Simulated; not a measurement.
# Charge state −1 of Si_Ga in GaN (F-43m)

Wanted: the geometry of Si_Ga at charge −1 in GaN (F-43m), and the states that it brings. We take a cell of 54 host atoms with 1 Ga taken out and 1 Si put in.

Main program and level: unnamed code; plane-wave PAW DFT, r2SCAN; relaxation and single points of a defect supercell at fixed charge in a uniform background.

### 1. The starting structure

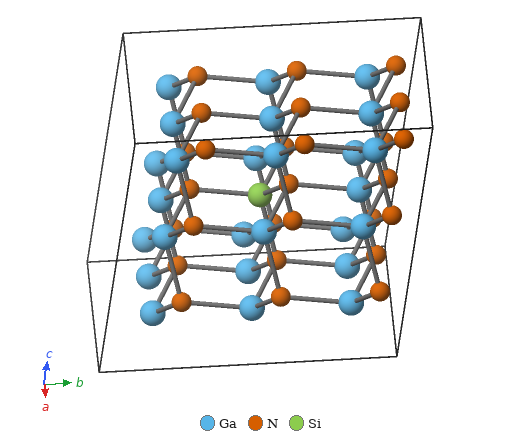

The starting structure, seen slightly off an axis (gallium blue, nitrogen orange, silicon green).

The cell holds 54 atoms: 26 Ga, 27 N and 1 Si. Cell: a = 9.542 Å, b = 9.542 Å, c = 9.542 Å, α = 60.0°, β = 60.0°, γ = 60.0°. It derives from GaN (space group F-43m). Nearest the centre at fractional (0.333, 0.667, 0.667): Si35 at 0.00 Å, N30 at 1.95 Å, N18 at 1.95 Å, N34 at 1.95 Å, N36 at 1.95 Å, Ga33 at 3.18 Å, Ga51 at 3.18 Å, Ga29 at 3.18 Å. The cell carries charge −1.

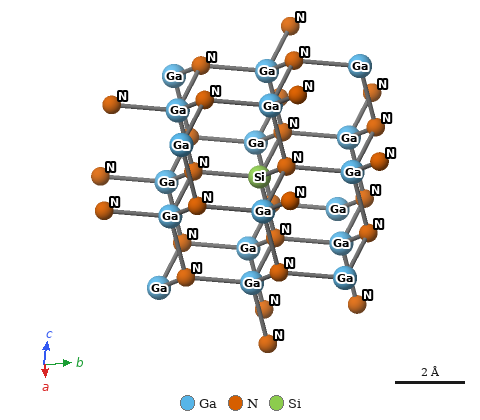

The atoms within 5 Å of the centre.

As a file:

```xyz
54
Lattice="0.0000 6.7473 6.7473 6.7473 0.0000 6.7473 6.7473 6.7473 0.0000" Properties=species:S:1:pos:R:3 pbc="T T T"
Ga    0.0000    0.0000    0.0000
N     1.1245    1.1245    1.1245
Ga    2.2491    2.2491    0.0000
N     3.3736    3.3736    1.1245
Ga    4.4982    4.4982    0.0000
N     5.6227    5.6227    1.1245
Ga    2.2491    0.0000    2.2491
N     3.3736    1.1245    3.3736
Ga    4.4982    2.2491    2.2491
N     5.6227    3.3736    3.3736
Ga    6.7473    4.4982    2.2491
N     7.8718    5.6227    3.3736
Ga    4.4982    0.0000    4.4982
N     5.6227    1.1245    5.6227
Ga    6.7473    2.2491    4.4982
N     7.8718    3.3736    5.6227
Ga    8.9964    4.4982    4.4982
N    10.1209    5.6227    5.6227
Ga    0.0000    2.2491    2.2491
N     1.1245    3.3736    3.3736
Ga    2.2491    4.4982    2.2491
N     3.3736    5.6227    3.3736
Ga    4.4982    6.7473    2.2491
N     5.6227    7.8718    3.3736
Ga    2.2491    2.2491    4.4982
N     3.3736    3.3736    5.6227
Ga    4.4982    4.4982    4.4982
N     5.6227    5.6227    5.6227
Ga    6.7473    6.7473    4.4982
N     7.8718    7.8718    5.6227
Ga    4.4982    2.2491    6.7473
N     5.6227    3.3736    7.8718
Ga    6.7473    4.4982    6.7473
N     7.8718    5.6227    7.8718
Si    8.9964    6.7473    6.7473
N    10.1209    7.8718    7.8718
Ga    0.0000    4.4982    4.4982
N     1.1245    5.6227    5.6227
Ga    2.2491    6.7473    4.4982
N     3.3736    7.8718    5.6227
Ga    4.4982    8.9964    4.4982
N     5.6227   10.1209    5.6227
Ga    2.2491    4.4982    6.7473
N     3.3736    5.6227    7.8718
Ga    4.4982    6.7473    6.7473
N     5.6227    7.8718    7.8718
Ga    6.7473    8.9964    6.7473
N     7.8718   10.1209    7.8718
Ga    4.4982    4.4982    8.9964
N     5.6227    5.6227   10.1209
Ga    6.7473    6.7473    8.9964
N     7.8718    7.8718   10.1209
Ga    8.9964    8.9964    8.9964
N    10.1209   10.1209   10.1209
```

Known beforehand: the electronic dielectric constant, 6.00, and the static one, 10.56, computed on the host (DFPT, PBEsol, on the r2SCAN cell), and a cell off the functional's own equilibrium shifts the ionic part.

The cell's shortest repeat is 9.5 Å.

### 2. Relaxation, r2SCAN

Random displacements of about 0.05 Å break the site symmetry at the start, so that the relaxation can reach a distorted minimum if there is one. Forces are taken on a 2×2×2 shifted mesh. The cell holds 1 electron more than the neutral one, with a uniform background that keeps it neutral on the whole.

Input file qm1.relax/input.yaml:

```yaml
crystal:
  lattice:
    - [0.0, 6.74729083, 6.74729083]
    - [6.74729083, 0.0, 6.74729083]
    - [6.74729083, 6.74729083, 0.0]
  atoms:
    - { symbol: Ga, position: [0.0, 0.0, 0.0] }
    - { symbol: "N", position: [0.08333333, 0.08333333, 0.08333333] }
    - { symbol: Ga, position: [0.0, 0.0, 0.33333333] }
    - { symbol: "N", position: [0.08333333, 0.08333333, 0.41666667] }
    - { symbol: Ga, position: [0.0, 0.0, 0.66666667] }
    - { symbol: "N", position: [0.08333333, 0.08333333, 0.75] }
    - { symbol: Ga, position: [0.0, 0.33333333, 0.0] }
    - { symbol: "N", position: [0.08333333, 0.41666667, 0.08333333] }
    - { symbol: Ga, position: [0.0, 0.33333333, 0.33333333] }
    - { symbol: "N", position: [0.08333333, 0.41666667, 0.41666667] }
    - { symbol: Ga, position: [0.0, 0.33333333, 0.66666667] }
    - { symbol: "N", position: [0.08333333, 0.41666667, 0.75] }
    - { symbol: Ga, position: [0.0, 0.66666667, 0.0] }
    - { symbol: "N", position: [0.08333333, 0.75, 0.08333333] }
    - { symbol: Ga, position: [0.0, 0.66666667, 0.33333333] }
    - { symbol: "N", position: [0.08333333, 0.75, 0.41666667] }
    - { symbol: Ga, position: [0.0, 0.66666667, 0.66666667] }
    - { symbol: "N", position: [0.08333333, 0.75, 0.75] }
    - { symbol: Ga, position: [0.33333333, 0.0, 0.0] }
    - { symbol: "N", position: [0.41666667, 0.08333333, 0.08333333] }
    - { symbol: Ga, position: [0.33333333, 0.0, 0.33333333] }
    - { symbol: "N", position: [0.41666667, 0.08333333, 0.41666667] }
    - { symbol: Ga, position: [0.33333333, 0.0, 0.66666667] }
    - { symbol: "N", position: [0.41666667, 0.08333333, 0.75] }
    - { symbol: Ga, position: [0.33333333, 0.33333333, 0.0] }
    - { symbol: "N", position: [0.41666667, 0.41666667, 0.08333333] }
    - { symbol: Ga, position: [0.33333333, 0.33333333, 0.33333333] }
    - { symbol: "N", position: [0.41666667, 0.41666667, 0.41666667] }
    - { symbol: Ga, position: [0.33333333, 0.33333333, 0.66666667] }
    - { symbol: "N", position: [0.41666667, 0.41666667, 0.75] }
    - { symbol: Ga, position: [0.33333333, 0.66666667, 0.0] }
    - { symbol: "N", position: [0.41666667, 0.75, 0.08333333] }
    - { symbol: Ga, position: [0.33333333, 0.66666667, 0.33333333] }
    - { symbol: "N", position: [0.41666667, 0.75, 0.41666667] }
    - { symbol: Si, position: [0.33333333, 0.66666667, 0.66666667] }
    - { symbol: "N", position: [0.41666667, 0.75, 0.75] }
    - { symbol: Ga, position: [0.66666667, 0.0, 0.0] }
    - { symbol: "N", position: [0.75, 0.08333333, 0.08333333] }
    - { symbol: Ga, position: [0.66666667, 0.0, 0.33333333] }
    - { symbol: "N", position: [0.75, 0.08333333, 0.41666667] }
    - { symbol: Ga, position: [0.66666667, 0.0, 0.66666667] }
    - { symbol: "N", position: [0.75, 0.08333333, 0.75] }
    - { symbol: Ga, position: [0.66666667, 0.33333333, 0.0] }
    - { symbol: "N", position: [0.75, 0.41666667, 0.08333333] }
    - { symbol: Ga, position: [0.66666667, 0.33333333, 0.33333333] }
    - { symbol: "N", position: [0.75, 0.41666667, 0.41666667] }
    - { symbol: Ga, position: [0.66666667, 0.33333333, 0.66666667] }
    - { symbol: "N", position: [0.75, 0.41666667, 0.75] }
    - { symbol: Ga, position: [0.66666667, 0.66666667, 0.0] }
    - { symbol: "N", position: [0.75, 0.75, 0.08333333] }
    - { symbol: Ga, position: [0.66666667, 0.66666667, 0.33333333] }
    - { symbol: "N", position: [0.75, 0.75, 0.41666667] }
    - { symbol: Ga, position: [0.66666667, 0.66666667, 0.66666667] }
    - { symbol: "N", position: [0.75, 0.75, 0.75] }
  host:
    repeats: [3, 3, 3]
    atoms:
      - { symbol: Ga, position: [0.0, 0.0, 0.0] }
      - { symbol: "N", position: [0.25, 0.25, 0.25] }
total_charge: -1
basis:
  ecutwfc: 500
  xc_grid: 2
hamiltonian:
  xc: r2scan
  pseudopotentials: { kind: paw, paw: { folder: soft_1 } }
kpoints:
  mp_grid: { grid: [2, 2, 2], shift: [0.5, 0.5, 0.5] }
scf:
  occupations: { method: fixed }
  max_iter: 60
output:
  forces: true
  charged_corrections:
    epsilon: 6.0
    static_epsilon: 10.56
    defect_position: [0.333333, 0.666667, 0.666667]
relax:
  f_tol: 0.02
  max_steps: 80
  random_displacement: { amplitude: 0.05, seed: 5161 }
checkpoint:
  write: "../qm1.relax.run"
  compress: false
  write_wavefunctions: true
  write_every: 100000
```

Run with:

```
$ dft run input.yaml --threads 4 --pin off --max-ram 15073MiB --backend cpu --events-out ev --progress --plain --runs-dir out
```

Numbers of over 12 decimals in the logs are rounded to 6 here.

What it wrote:

```text
[... repeated set-up lines and file paths are left out, and long positions are rounded to six places ...]
Engine: dft, aarch64-unknown-linux-gnu
Pseudopotentials: kind: paw
Pseudopotential: Ga, paw, valence charge 13, recommended cutoff 500 eV (meta_gga), soft_1/Ga.paw
Pseudopotential: N, paw, valence charge 5, recommended cutoff 500 eV (meta_gga), soft_1/N.paw
Pseudopotential: Si, paw, valence charge 4, recommended cutoff 500 eV (meta_gga), soft_1/Si.paw
Functional definition: r2SCAN
  parameter k0 = 0.174
  parameter k1 = 0.065
  parameter a1 = 4.9479
  exchange = r2scan_x(k0 = k0, k1 = k1, a1 = a1)
  correlation = r2scan_c
Crystal: 54 atoms, lattice volume = 614.353 Å³
Basis set: ecut = 500 eV, 15593 PW (Γ), exchange–correlation on 144×144×144 points (8 copies of the dense FFT grid, shifted against one another)
Bands: 293, of which v1, the nominal top of the filled ones, is band 239 counted from 1 (238 counted from 0)
Symmetry: 1 space group operations
k-points: 4 of 8 (time reversal used)
Non-local potential: Ga, projectors of the file, l = 0: 2, l = 1: 2, l = 2: 3, l = 3: 1
Non-local potential: N, projectors of the file, l = 0: 2, l = 1: 2, l = 2: 1
Non-local potential: Si, projectors of the file, l = 0: 2, l = 1: 2, l = 2: 1
PAW form: soft (Blöchl's): semilocal exchange-correlation on the pseudo side does not see the compensation charge
PAW frozen core: Ga, regenerated for the run's functional (the file was generated under x = pbe(κ = 0.804, μ = 0.219515), c = pbe(β = 0.066725))
PAW frozen core: N, regenerated for the run's functional (the file was generated under x = pbe(κ = 0.804, μ = 0.219515), c = pbe(β = 0.066725))
PAW frozen core: Si, regenerated for the run's functional (the file was generated under x = pbe(κ = 0.804, μ = 0.219515), c = pbe(β = 0.066725))
PAW one-centre angular grid: Ga, 590 points (default); XC on 160 Gauss nodes
PAW one-centre angular grid: N, 302 points (default); XC on 160 Gauss nodes
PAW one-centre angular grid: Si, 302 points (default); XC on 160 Gauss nodes
Initial density: superposition of atomic densities (chi_scale 0.1, normalization cell, long waves kept (reshape's long-wave potential 0.11 eV rms))
Initial wavefunctions: pseudopotential atomic-orbital guess
Functional: x = r2scan, c = r2scan; τ floored in thin density (d = 2e-4 eV/Å³)
SCF iter   1: F=—  HF=-109607.363678 eV  |F-HF|=—  |Δ(HF+E_count)|=         —  Δρ=1.10e-1  dr2=6.73e1  dr2_τ=7.90e0  ethr=3.10e-3  ⟨swp⟩=4.0  Hψ=3152  notcnv=0  defer=199
preconditioner: auto → Resta (q_TF=auto, 2.617 Å⁻¹)  ε∞=4.5  [insulator: Δε(μ)=0.580 eV  Ē_g=17.619 eV  n_scr=168 (ndim 8)  ℏωp=32.8 eV  f_vac=0.000  ε∞_Penn≈4.5]
SCF iter   2: F=—  HF=-109593.947496 eV  |F-HF|=—  |Δ(HF+E_count)|=    1.34e1  Δρ=4.89e-2  dr2=8.57e0  dr2_τ=1.03e0  ethr=3.10e-3  ⟨swp⟩=3.0  Hψ=2262  notcnv=0  defer=207
SCF iter   3: F=—  HF=-109595.059256 eV  |F-HF|=—  |Δ(HF+E_count)|=    1.11e0  Δρ=1.79e-2  dr2=1.38e0  dr2_τ=9.02e-2  ethr=1.79e-3  ⟨swp⟩=2.2  Hψ=1320  notcnv=0  defer=208
SCF iter   4: F=—  HF=-109595.045165 eV  |F-HF|=—  |Δ(HF+E_count)|=   1.41e-2  Δρ=3.06e-3  dr2=4.93e-2  dr2_τ=4.13e-3  ethr=2.89e-4  ⟨swp⟩=2.0  Hψ=1297  notcnv=0  defer=207
SCF iter   5: F=—  HF=-109595.065239 eV  |F-HF|=—  |Δ(HF+E_count)|=   2.01e-2  Δρ=2.31e-3  dr2=1.72e-2  dr2_τ=6.75e-4  ethr=1.03e-5  ⟨swp⟩=2.5  Hψ=1941  notcnv=0  defer=208
SCF iter   6: F=—  HF=-109595.058573 eV  |F-HF|=—  |Δ(HF+E_count)|=   6.67e-3  Δρ=3.37e-4  dr2=8.39e-4  dr2_τ=4.60e-5  ethr=3.60e-6  ⟨swp⟩=2.0  Hψ=1941  notcnv=0  defer=208
SCF iter   7: F=—  HF=-109595.058584 eV  |F-HF|=—  |Δ(HF+E_count)|=   1.06e-5  Δρ=1.19e-4  dr2=7.13e-5  dr2_τ=1.01e-5  ethr=1.75e-7  ⟨swp⟩=2.0  Hψ=2105  notcnv=0  defer=208
SCF iter   8: F=—  HF=-109595.058624 eV  |F-HF|=—  |Δ(HF+E_count)|=   3.98e-5  Δρ=5.39e-5  dr2=1.61e-5  dr2_τ=2.35e-6  ethr=2.09e-9  ⟨swp⟩=4.0  Hψ=3945  notcnv=0
SCF iter   9: F=-109595.058631 eV  HF=-109595.058631 eV  |F-HF|=2.77e-7  |Δ(HF+E_count)|=   7.19e-6  Δρ=1.61e-5  dr2=1.21e-6  dr2_τ=8.52e-8  ethr=2.09e-9  ⟨swp⟩=4.0  Hψ=3266  notcnv=0
SCF 1 converged in 9 iterations: F = -109595.058631 eV  dr2 = 1.21e-6
  greatest PAW one-centre occupation: 0.994 electrons in one spin orbital (limit 2), on the Ga atom at site 2 (counted from 0), in its partial waves of l = 2
relax step   1: F+E_penalty+E_count = -109595.05863115 eV  Δ(F+E_penalty+E_count) = +0.000e0 eV  max|allowed force component| = 2.238e0 eV/Å  Δτ_max = 0.0000 Å  (9 SCF iters, dr2 threshold 1.00e-5 eV, accepted)
[... the SCF cycles and remarks between the steps are left out from here to the last step ...]
relax step   2: F+E_penalty+E_count = -109596.61036753 eV  Δ(F+E_penalty+E_count) = -1.552e0 eV  max|allowed force component| = 1.676e0 eV/Å  Δτ_max = 0.0837 Å  (6 SCF iters, dr2 threshold 1.00e-4 eV, accepted)
relax step   3: F+E_penalty+E_count = -109597.45135673 eV  Δ(F+E_penalty+E_count) = -8.410e-1 eV  max|allowed force component| = 1.492e-1 eV/Å  Δτ_max = 0.1261 Å  (6 SCF iters, dr2 threshold 1.00e-4 eV, accepted)
relax step   4: F+E_penalty+E_count = -109597.46273384 eV  Δ(F+E_penalty+E_count) = -1.138e-2 eV  max|allowed force component| = 3.457e-2 eV/Å  Δτ_max = 0.0123 Å  (6 SCF iters, dr2 threshold 1.39e-6 eV, accepted)
relax step   5: F+E_penalty+E_count = -109597.46322262 eV  Δ(F+E_penalty+E_count) = -4.888e-4 eV  max|allowed force component| = 2.630e-2 eV/Å  Δτ_max = 0.0026 Å  (6 SCF iters, accepted)
SCF iter   1: F=—  HF=-109597.463317 eV  |F-HF|=—  |Δ(HF+E_count)|=         —  Δρ=7.74e-5  dr2=1.80e-5  dr2_τ=6.44e-5  ethr=7.24e-8  ⟨swp⟩=4.0  Hψ=2638  notcnv=0  defer=207
SCF iter   2: F=—  HF=-109597.463267 eV  |F-HF|=—  |Δ(HF+E_count)|=   4.97e-5  Δρ=4.08e-5  dr2=4.84e-6  dr2_τ=1.27e-7  ethr=3.76e-9  ⟨swp⟩=2.0  Hψ=2232  notcnv=0  defer=197
SCF iter   3: F=—  HF=-109597.463267 eV  |F-HF|=—  |Δ(HF+E_count)|=   2.59e-7  Δρ=1.02e-5  dr2=5.65e-7  dr2_τ=1.02e-7  ethr=1.01e-9  ⟨swp⟩=2.0  Hψ=1931  notcnv=0  defer=197
SCF iter   4: F=-109597.463267 eV  HF=-109597.463267 eV  |F-HF|=2.78e-9  |Δ(HF+E_count)|=   1.24e-8  Δρ=3.21e-6  dr2=4.52e-8  dr2_τ=5.98e-9  ethr=2.09e-11  ⟨swp⟩=3.0  Hψ=4134  notcnv=0
SCF 6 converged in 4 iterations: F = -109597.463267 eV  dr2 = 4.52e-8
relax step   6: F+E_penalty+E_count = -109597.46326725 eV  Δ(F+E_penalty+E_count) = -4.462e-5 eV  max|allowed force component| = 3.390e-3 eV/Å  Δτ_max = 0.0009 Å  (4 SCF iters, accepted)
NSCF: frozen V_eff on 4 k-points
the band table was solved once a step of the walk had ended and its energy, with any forces and stress, was formed, with the checks that follow a solve (4623 applications of the Hamiltonian). They found nothing against the state; [...]
iter 1 solved again at ethr=9.46e-12 eV; its pass at ethr=3.10e-3 eV (dr2=4.52e-8 eV) is discarded
SCF iter   1: F=—  HF=-109597.463267 eV  |F-HF|=—  |Δ(HF+E_count)|=         —  Δρ=3.21e-6  dr2=4.52e-8  dr2_τ=5.98e-9  ethr=9.46e-12  ⟨swp⟩=1.0  Hψ=3252  notcnv=0
SCF iter   2: F=-109597.463267 eV  HF=-109597.463267 eV  |F-HF|=4.34e-9  |Δ(HF+E_count)|=   8.59e-9  Δρ=1.87e-6  dr2=1.62e-8  dr2_τ=6.40e-10  ethr=9.46e-12  ⟨swp⟩=3.0  Hψ=3100  notcnv=0
SCF 7 converged in 2 iterations: F = -109597.463267 eV  dr2 = 1.62e-8
NSCF: frozen V_eff on 4 k-points
the band table was solved once a step of the walk had ended and its energy, with any forces and stress, was formed, with the checks that follow a solve (3576 applications of the Hamiltonian). They found nothing against the state; [...]
SCF converged after 2 iterations
Free energy (F): -109597.463267 eV
Harris-Foulkes:  -109597.463267 eV  (|F-HF|=4.34e-9)
Internal energy: -109597.463267 eV  (E = F + TS)
E sigma→0 (E₀):  -109597.463267 eV
Fermi energy:    13.127446 eV
--- Per-component energies (eV) ---
  E_band       = -391.893083
  E_kinetic    = 6446.779699
  E_local      = -37508.988199  (includes V_loc(G=0)·N_el)
  E_nonlocal   = -1326.581158
  E_hartree    = 23672.135647
  E_xc         = -3138.952487
  E_vxc        = -3797.546283  (∫ρ·V_xc dr)
  E_paw        = -56313.841680  (= ΣΔE_a)
  E_vpaw       = -11757.227379  (= ΣTr[D̂ρ^β])
  E_aug_tail   = 0.000495  (compensation charges beyond the density's cutoff)
  E_vtau       = 207.399086  (kinetic-family band-sum trace: ∫τ·v_τ [+ j·A + Jᵃ·Aᵃ] dr)
  E_ewald      = -41410.161203
  E_core_change = -17.854382  (= ΣΔE_core)
  E_smearing   = -0.000000  (= −TS)
  E_closure    = -0.000000  (closes the sum)
  E_deformation_potential = -18.004581  (in the stress; not in F)
  Σ components = -109597.463267   (vs F -109597.463267, Δ=0.00e0)
--- Forces (eV/Å), atoms counted from 1 ---
  atom   1  Ga     0.00007199     0.00045060     0.00018441
  atom   2  N     -0.00015637     0.00015742     0.00004210
  [... 14 atoms left out ...]
  atom  17  Ga    -0.00036174    -0.00201634    -0.00189465
  atom  18  N     -0.00216578     0.00107918     0.00339202
  [... 6 atoms left out ...]
  atom  25  Ga     0.00041836     0.00194811    -0.00141816
  [... 3 atoms left out ...]
  atom  29  Ga    -0.00150505     0.00000632    -0.00109397
  atom  30  N     -0.00045382    -0.00046723     0.00262599
  [... 2 atoms left out ...]
  atom  33  Ga    -0.00000017     0.00077801    -0.00013208
  atom  34  N     -0.00027699     0.00011136     0.00177345
  atom  35  Si     0.00080397     0.00067862    -0.00260765
  atom  36  N     -0.00102487    -0.00021275     0.00214802
  [... 10 atoms left out ...]
  atom  47  Ga     0.00018387     0.00012904    -0.00051676
  [... 7 atoms left out ...]
  max |Σ_I F_I| component: 7.94e-3 eV/Å
--- Charged-cell corrections in eV (Makov–Payne, q = -1.000 e, ε = 10.560) ---
  F (periodic)     = -109597.463267  (uncorrected; the corrections below are reported, never added to it)
  E_corr1          = +0.231646  (monopole, q²α_M/2εL)
  F Makov-Payne    = -109597.231621  (F + E_corr1; no measured alignment; for a localised charge, not one spread in a band: unchecked)
  no potential alignment in this run, which stands beside a crystal: run the host's input off dft write-host-input, and read the two finished runs by dft place-levels (neither reads a slab, a wire or a sheet, whose cell leaves a vacuum)
--- Band table (eV) ---
  k-point 0: bands = ["-7.5976", "-7.0364", "-6.7459", "-6.6112", [... 285 left out ...] "18.8410", "18.9969", "19.7759", "19.8003"]
  k-point 1: bands = ["-7.5278", "-7.0166", "-6.8548", "-6.7291", [... 285 left out ...] "18.5645", "18.9764", "19.1257", "19.5005"]
  [... further k-points left out ...]
--- Relaxed structure (6 steps of the walk, 6 accepted, 0 SCFs on fresh bases) ---
  F+E_penalty+E_count = -109597.46326725 eV   max|allowed force component| = 3.390e-3 eV/Å
  atoms:
    - { symbol: Ga, position: [-0.000896, 0.000964, -6.664414211409147e-5] }
    - { symbol: N, position: [0.082386, 0.084146, 0.083109] }
    [... 14 atoms left out ...]
    - { symbol: Ga, position: [0.000886, 0.666343, 0.665309] }
    - { symbol: N, position: [0.104090, 0.743540, 0.742524] }
    [... 6 atoms left out ...]
    - { symbol: Ga, position: [0.331749, 0.335501, 2.9856842665487715e-5] }
    [... 3 atoms left out ...]
    - { symbol: Ga, position: [0.331750, 0.335471, 0.665309] }
    - { symbol: N, position: [0.408939, 0.438691, 0.742523] }
    [... 2 atoms left out ...]
    - { symbol: Ga, position: [0.331749, 0.666348, 0.334414] }
    - { symbol: N, position: [0.408943, 0.743542, 0.437662] }
    - { symbol: Si, position: [0.332705, 0.667298, 0.666245] }
    - { symbol: N, position: [0.408960, 0.743561, 0.742547] }
    [... 10 atoms left out ...]
    - { symbol: Ga, position: [0.666485, 0.335493, 0.665304] }
    [... 7 atoms left out ...]
```

The job ended after 5.7 min (4 threads of Arm Neoverse V1, shared host; peak memory 5.1 GiB; 22 min of CPU time).

(Part 1 of 2 ends here.)

[Logs are printed without paths, hosts, clocks, repeated set-up lines and the standing remarks that a program may print on its own settings, such as how far it seeks lower states.]

[Hosts, paths, dates, database ids (printed as entryN), source tags and the programs' standing remarks are cut or masked in the printed files.]

[A defect's name tells the site on which it was built; relaxed atoms can leave that site.]

[For some hosts the program warned that the k-mesh of the response run may be too coarse for force constants and the static dielectric constant; such warnings are not shown here.]
